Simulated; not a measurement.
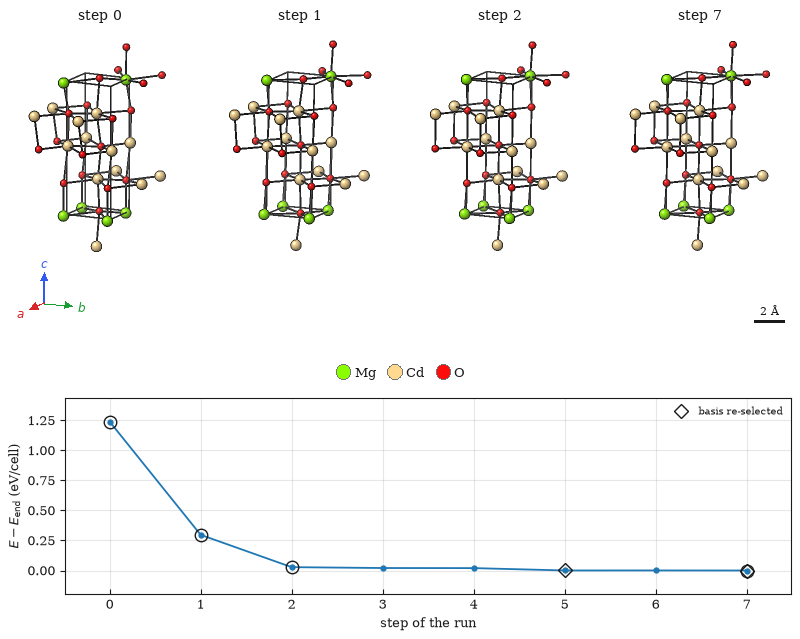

Frames of a relaxation of a crystal of MgCd$_{3}$O$_{4}$ (a generated structure, set up in P1) (coarse preliminary run), marked on the history of the run. A ball-and-stick model of the cell of the calculation, seen slightly off an axis.

Theory: DFT PBE, scalar-relativistic, plane waves, PAW.

Input file:
```yaml
crystal:
  lattice:
    - [3.2775824598, 0.0340250918, -0.0073115986]
    - [0.0340250918, 3.2534287277, -0.0553096258]
    - [-0.0206249219, -0.1560201506, 9.1786260071]
  atoms:
    - { symbol: Mg, position: [0.0538078003, -0.0518313443, -0.0119739335] }
    - { symbol: Cd, position: [0.4506615075, 0.4777774286, 0.249317583] }
    - { symbol: Cd, position: [-0.0246769915, 0.0147844767, 0.5127399464] }
    - { symbol: Cd, position: [0.5002436579, 0.470128954, 0.7456879631] }
    - { symbol: O, position: [0.0465236255, -0.0481819167, 0.233740076] }
    - { symbol: O, position: [0.4806952138, 0.5620393794, 0.4994884839] }
    - { symbol: O, position: [-0.0199199507, 0.0352739412, 0.7573034497] }
    - { symbol: O, position: [0.5126651372, 0.5400090811, 0.0136964313] }
basis:
  ecutwfc: 420
kpoints:
  mp_grid: { grid: [6, 6, 4] }
hamiltonian:
  xc: pbe
scf:
  occupations: { method: gaussian, width: 0.2 }
  lower_state_search: "off"
output:
  forces: true
  stress: true
  eigenvalues: true
relax:
  adjacent_minimum: "off"
  f_tol: 0.025
  max_steps: 60
  cell: { stress_tol: 0.25 }
```

Launched with:
```bash
dft run input.yaml --threads 4 --pin off --max-ram 8192MiB --backend cpu --events-out ev --progress --plain --runs-dir out
```

What happens along the run?

Answer. Over 5 accepted moves (7 points after the start) the energy falls by 1.240 eV per cell of the calculation. Largest force component: 2.3 eV/Å at the start, 0.0011 eV/Å at the end. The pressure goes from 12.01 to 0.02 GPa. The SCF was repeated twice at an unchanged geometry on a basis and grid sized afresh for the cell, which shifted the energy by 19.6 meV per cell of the calculation at most. O5 moves most relative to the cell: 0.23 Å along [−1 1 0]. By element the largest moves are O 0.23 Å, Mg 0.22 Å, Cd 0.18 Å. Cell: a 3.278 → 3.315 Å (+1.2 %), b 3.254 → 3.323 Å (+2.1 %), c 9.180 → 9.294 Å (+1.2 %), α 91.9° → 90.0°, β 90.3° → 90.0°, γ 88.8° → 90.0°. Volume +4.7 %. Some distances before and after: Cd2–O5 2.021 → 2.360 Å, Cd3–O7 2.244 → 2.487 Å, Cd4–O7 2.098 → 2.336 Å, Cd2–O5 (another image) 2.571 → 2.336 Å. Among the angles between lasting bonds that change: O7–Mg1–O8 107.6° → 91.8°, Cd2–O6–Cd4 165.6° → 179.5°, Mg1–O8–Cd2 104.9° → 92.4°. The space group (tolerance 0.01 Å) goes from P1 (No. 1) to Pmm2 (No. 25). Energy changes below include the shifts from bases selected anew. From step 0 to 1: O8 moves most (0.20 Å), volume +5.7 %, energy −0.943 eV per cell of the calculation. From step 1 to 2: Cd2 moves most (0.14 Å), volume −1.2 %, energy −0.269 eV per cell of the calculation. From step 2 to 7: O8 moves most (0.04 Å), volume +0.2 %, energy −27.9 meV per cell of the calculation.

Time and hardware: the PBE cell relaxation behind this (8 atoms in its input) took 88 s of wall time on 4 threads of Arm Neoverse V1, with a peak memory of 0.63 GiB. The host was shared, and the program was a development build.
